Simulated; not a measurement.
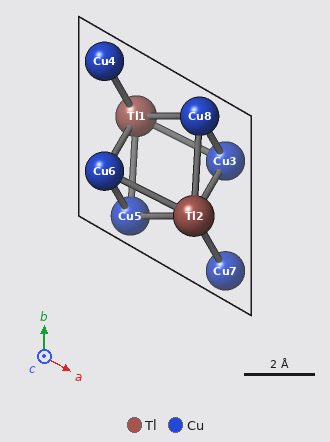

*The structure as given in the input (ball-and-stick view of the cell of the calculation, along the c axis; atoms are numbered from 1 in the order of the input).*

**Run report: TlCu₃, single-point calculation**

System: TlCu₃ (P6₃/mmc, 8 atoms in the cell).
Method: DFT, PBE, plane waves, PAW, no spin polarisation.

The structure was made by swapping elements on the sites of another compound; it need not be a known phase. Figures and captions count atoms from 1; the log counts them from 0 in places.

The input
```yaml
crystal:
  lattice:
    - [5.7015285749, 0.0, 0.0]
    - [-2.8507642874, 4.9376685863, 0.0]
    - [0.0, 0.0, 4.3256005959]
  atoms:
    - { symbol: Tl, position: [0.3333333333, 0.6666666667, 0.25] }
    - { symbol: Tl, position: [0.6666666667, 0.3333333333, 0.75] }
    - { symbol: Cu, position: [0.8502032211, 0.7004064421, 0.25] }
    - { symbol: Cu, position: [0.1497967789, 0.8502032211, 0.75] }
    - { symbol: Cu, position: [0.2995935579, 0.1497967789, 0.25] }
    - { symbol: Cu, position: [0.1497967789, 0.2995935579, 0.75] }
    - { symbol: Cu, position: [0.8502032211, 0.1497967789, 0.25] }
    - { symbol: Cu, position: [0.7004064421, 0.8502032211, 0.75] }
basis:
  ecutwfc: 420
  xc_grid: 2
kpoints:
  mp_grid: { grid: [12, 12, 10] }
hamiltonian:
  xc: pbe
scf:
  occupations: { method: gaussian, width: 0.1 }
  mixing: { preconditioner: kerker_dos }
output:
  forces: true
  eigenvalues: true
  stress: true
```

Machine: 1 thread of Arm Neoverse N1, 24 GiB of memory available, shared host.

Launch command:
```bash
dft run input.yaml --threads 1 --pin off --max-ram 2560MiB --backend cpu --events-out ev --progress --plain --runs-dir out
```

The program's output
```
Engine: dft, aarch64-unknown-linux-gnu
Pseudopotentials: kind: paw
Pseudopotential: Tl, paw, valence charge 13, recommended cutoff 420 eV (normal), Tl.paw
Pseudopotential: Cu, paw, valence charge 19, recommended cutoff 420 eV (normal), Cu.paw
Functional definition: PBE
  parameter kappa = 0.804
  parameter beta = 0.06672455060314922
  exchange = pbe_x(kappa = kappa, mu = beta*pi^2/3)
  correlation = pbe_c(beta = beta)
Crystal: 8 atoms, lattice volume = 121.775 Å³
Basis set: ecut = 420 eV, 2355 PW (Γ), exchange–correlation on 80×80×60 points (8 copies of the dense FFT grid, shifted against one another)
Bands: 84, of which v1, the nominal top of the filled ones, is band 70 counted from 1 (69 counted from 0)
Symmetry: 24 space group operations
Space group: P63/mmc (ITA 194), of the structure as read, at distance tolerance 5.0e-5 Å
k-points: 114 of 1440
Non-local potential: Tl, projectors of the file, l = 0: 2, l = 1: 2, l = 2: 2, l = 3: 1
Non-local potential: Cu, projectors of the file, l = 0: 3, l = 1: 2, l = 2: 3, l = 3: 1
PAW form: soft (Blöchl's): semilocal exchange-correlation on the pseudo side does not see the compensation charge
PAW one-centre angular grid: Tl, 590 points (default); XC on 64 Gauss nodes
PAW one-centre angular grid: Cu, 590 points (default); XC on 64 Gauss nodes
Initial density: superposition of atomic densities (neutral atoms: chi_scale 0, normalization atom), corrected by the library's trained network
Initial wavefunctions: pseudopotential atomic-orbital guess
Functional: x = pbe(κ = 0.804, μ = 0.2195149727645171), c = pbe(β = 0.06672455060314922)
SCF iter   1: F=—  HF=-62637.742328 eV  |F-HF|=—  |Δ(HF+E_count)|=         —  Δρ=1.98e-3  dr2=2.61e-3  ethr=1.77e-3  ⟨swp⟩=5.2  Hψ=32746  notcnv=0  defer=194
SCF iter   2: F=—  HF=-62637.743348 eV  |F-HF|=—  |Δ(HF+E_count)|=   1.02e-3  Δρ=1.05e-3  dr2=7.55e-4  ethr=1.86e-6  ⟨swp⟩=2.3  Hψ=18225  notcnv=0  defer=232
SCF iter   3: F=—  HF=-62637.743580 eV  |F-HF|=—  |Δ(HF+E_count)|=   2.31e-4  Δρ=1.13e-3  dr2=8.65e-4  ethr=5.39e-7  ⟨swp⟩=2.0  Hψ=15418  notcnv=0  defer=232
SCF iter   4: F=—  HF=-62637.743501 eV  |F-HF|=—  |Δ(HF+E_count)|=   7.80e-5  Δρ=1.37e-4  dr2=1.43e-5  ethr=5.39e-7  ⟨swp⟩=2.0  Hψ=12530  notcnv=0  defer=232
SCF iter   5: F=—  HF=-62637.743519 eV  |F-HF|=—  |Δ(HF+E_count)|=   1.75e-5  Δρ=3.12e-5  dr2=1.12e-6  ethr=1.02e-8  ⟨swp⟩=2.0  Hψ=12260  notcnv=0  defer=232
SCF iter   6: F=—  HF=-62637.743519 eV  |F-HF|=—  |Δ(HF+E_count)|=   1.25e-7  Δρ=2.01e-5  dr2=2.38e-7  ethr=7.98e-10  ⟨swp⟩=2.0  Hψ=13999  notcnv=0  defer=232
SCF iter   7: F=—  HF=-62637.743519 eV  |F-HF|=—  |Δ(HF+E_count)|=   3.40e-8  Δρ=1.58e-5  dr2=1.64e-7  ethr=7.14e-11  ⟨swp⟩=7.7  Hψ=36395  notcnv=0
SCF iter   8: F=-62637.743519 eV  HF=-62637.743519 eV  |F-HF|=8.32e-9  |Δ(HF+E_count)|=   1.85e-8  Δρ=3.86e-6  dr2=1.02e-8  ethr=7.14e-11  ⟨swp⟩=2.1  Hψ=29329  notcnv=0
SCF 1 converged in 8 iterations: F = -62637.743519 eV  dr2 = 1.02e-8
  greatest PAW one-centre occupation: 1.000 electrons in one spin orbital (limit 2), on the Cu atom at site 7 (counted from 0), in its partial waves of l = 0
SCF converged after 8 iterations
Free energy (F): -62637.743519 eV
Harris-Foulkes:  -62637.743519 eV  (|F-HF|=8.32e-9)
Internal energy: -62637.730273 eV  (E = F + TS)
E sigma→0 (E₀):  -62637.736896 eV
Entropy (-TS):   -0.013246 eV (-1.656 meV/atom)
Fermi energy:    14.844573 eV
--- Per-component energies (eV) ---
  E_band       = -2245.379411
  E_kinetic    = 2472.704004
  E_local      = -29529.327160  (includes V_loc(G=0)·N_el)
  E_nonlocal   = 2995.784124
  E_hartree    = 13047.112813
  E_xc         = -992.748086
  E_vxc        = -970.678648  (∫ρ·V_xc dr)
  E_paw        = -30334.489493  (= ΣΔE_a)
  E_vpaw       = -3308.109717  (= ΣTr[D̂ρ^β])
  E_aug_tail   = 0.001588  (compensation charges beyond the density's cutoff)
  E_ewald      = -20296.768063
  E_smearing   = -0.013246  (= −TS)
  E_closure    = -0.000000  (closes the sum)
  Σ components = -62637.743519   (vs F -62637.743519, Δ=0.00e0)
--- Forces (eV/Å), atoms counted from 1 ---
  atom   1  Tl     0.00000000     0.00000000     0.00000000
  atom   2  Tl    -0.00000000     0.00000000     0.00000000
  atom   3  Cu     0.00000000     0.00003241     0.00000000
  atom   4  Cu    -0.00002807     0.00001620     0.00000000
  atom   5  Cu    -0.00002807    -0.00001620     0.00000000
  atom   6  Cu    -0.00000000    -0.00003241     0.00000000
  atom   7  Cu     0.00002807    -0.00001620     0.00000000
  atom   8  Cu     0.00002807     0.00001620     0.00000000
  max |Σ_I F_I| component: 5.78e-18 eV/Å
--- Stress (GPa, compression-positive) ---
        0.003230       0.000000       0.000000
        0.000000       0.003230       0.000000
        0.000000       0.000000       0.002438
  P = ⅓ Tr σ = 0.0030 GPa (0.030 kbar)
--- Band table (eV; the first three rows and the last of 114) ---
  k-point 0: bands = ["-97.7043", "-97.6994", "-97.6994", "-97.6980", "-97.6962", "-97.6962", "-55.1220", "-55.1044", "-55.1044", "-55.0952", "-55.0952", "-55.0931", "-55.0898", "-55.0898", "-55.0847", "-55.0820", "-55.0772", "-55.0772", "-55.0671", "-55.0666", "-55.0514", "-55.0514", "-55.0499", "-55.0499", "3.1112", "3.2061", "3.2061", "3.2202", "3.2202", "3.2359", "3.2359", "3.2815", "3.3840", "3.3840", "4.5906", "8.2954", "10.4860", "10.6126", "10.6126", "10.7338", "11.0907", "11.2476", "11.2476", "11.3087", "11.3087", "11.5787", "11.5790", "11.5790", "11.6876", "11.9022", "11.9022", "12.0703", "12.0703", "12.0858", "12.5021", "12.5021", "12.5324", "12.5324", "12.6090", "12.6090", "12.6532", "12.6532", "12.8520", "12.9773", "13.0879", "13.1512", "13.3771", "13.4465", "13.6836", "13.6836", "14.4218", "14.4218", "17.1553", "19.9479", "20.6512", "20.6512", "20.6526", "20.7248", "20.7248", "21.1765", "22.6753", "22.6976", "22.6976", "23.5410"]
  k-point 1: bands = ["-97.7042", "-97.6993", "-97.6993", "-97.6981", "-97.6963", "-97.6963", "-55.1209", "-55.1061", "-55.1061", "-55.0933", "-55.0927", "-55.0927", "-55.0918", "-55.0918", "-55.0843", "-55.0819", "-55.0759", "-55.0759", "-55.0680", "-55.0670", "-55.0514", "-55.0514", "-55.0500", "-55.0500", "3.1255", "3.1687", "3.1687", "3.2252", "3.2252", "3.2594", "3.2594", "3.2884", "3.3866", "3.3866", "4.6765", "8.2688", "10.4283", "10.6592", "10.6592", "10.7699", "11.0253", "11.2297", "11.2297", "11.2974", "11.2974", "11.5439", "11.5824", "11.5824", "11.7158", "12.0173", "12.0173", "12.0803", "12.0803", "12.2157", "12.4807", "12.4807", "12.4928", "12.4928", "12.6356", "12.6356", "12.6667", "12.6667", "12.8415", "12.8551", "12.9744", "13.0451", "13.1590", "13.5855", "13.6568", "13.6568", "14.4203", "14.4203", "17.7908", "18.7521", "19.8830", "20.0075", "20.0075", "20.1551", "20.1551", "22.5567", "23.5837", "23.5837", "23.6261", "23.6582"]
  k-point 2: bands = ["-97.7038", "-97.6991", "-97.6991", "-97.6986", "-97.6965", "-97.6965", "-55.1179", "-55.1086", "-55.1086", "-55.0961", "-55.0961", "-55.0939", "-55.0878", "-55.0878", "-55.0830", "-55.0819", "-55.0738", "-55.0738", "-55.0705", "-55.0683", "-55.0514", "-55.0514", "-55.0502", "-55.0502", "3.1322", "3.1322", "3.1642", "3.1979", "3.1979", "3.3017", "3.3017", "3.3043", "3.3916", "3.3916", "4.9338", "8.1564", "10.2876", "10.6590", "10.7827", "10.7827", "10.9843", "11.1740", "11.1740", "11.3289", "11.3289", "11.5011", "11.5934", "11.5934", "11.7987", "12.1102", "12.1102", "12.2051", "12.2291", "12.2291", "12.4493", "12.4493", "12.4570", "12.4622", "12.4622", "12.6042", "12.6042", "12.7715", "12.7715", "12.8632", "12.9251", "12.9658", "13.2316", "13.5753", "13.5753", "13.6486", "14.4067", "14.4067", "17.3200", "18.2630", "18.9522", "18.9522", "19.2224", "19.2224", "19.6869", "24.0023", "24.3070", "24.3070", "24.5348", "25.1441"]
  k-point 113: bands = ["-97.7010", "-97.7010", "-97.6979", "-97.6979", "-97.6978", "-97.6978", "-55.1080", "-55.1080", "-55.1076", "-55.1076", "-55.1015", "-55.1015", "-55.0783", "-55.0783", "-55.0764", "-55.0764", "-55.0746", "-55.0746", "-55.0742", "-55.0742", "-55.0535", "-55.0535", "-55.0517", "-55.0517", "3.2065", "3.2065", "3.2068", "3.2068", "3.2807", "3.2807", "3.2965", "3.2965", "3.3646", "3.3646", "7.5739", "7.5739", "9.5987", "9.5987", "9.7442", "9.7442", "11.0154", "11.0154", "11.2290", "11.2290", "11.4525", "11.4525", "11.6240", "11.6240", "11.6903", "11.6903", "11.7336", "11.7336", "11.9584", "11.9584", "12.2090", "12.2090", "12.5268", "12.5268", "12.5550", "12.5550", "12.6726", "12.6726", "12.7386", "12.7386", "12.7954", "12.7954", "12.9248", "12.9248", "13.1977", "13.1977", "16.7081", "16.7081", "17.8397", "17.8397", "18.2699", "18.2699", "22.5561", "22.5561", "23.2978", "23.2978", "23.5700", "23.5700", "24.5694", "24.5694"]
```

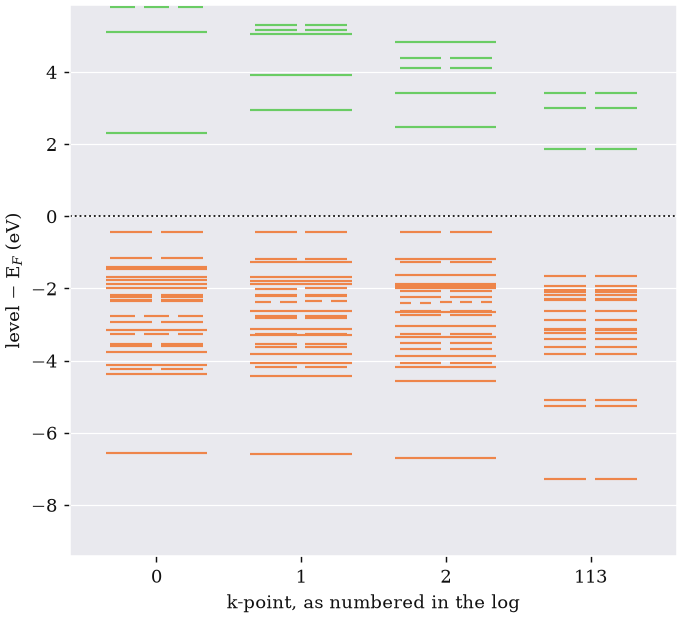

*Kohn–Sham levels near the Fermi level (dotted) at the few k-points that the log prints; levels within 0.02 eV of each other stand side by side.*

The system is metallic on the full mesh.

Results in brief

```tsv
quantity	value
outcome	converged
space group (tolerance 0.01 Å)	P6₃/mmc (194)
electrons treated	140
free energy	−62637.7435 eV
Fermi energy	14.845 eV
gap on the k-point mesh	none (metallic)
pressure	0.00 GPa
largest force (length of the vector)	under 0.001 eV/Å
wall time	2.1 min
peak memory	0.93 GiB
```

Settings chosen away from the usual ones: basis.xc_grid set to 2; scf.mixing.preconditioner set to kerker_dos. Spin–orbit coupling is left out, which matters for Tl.
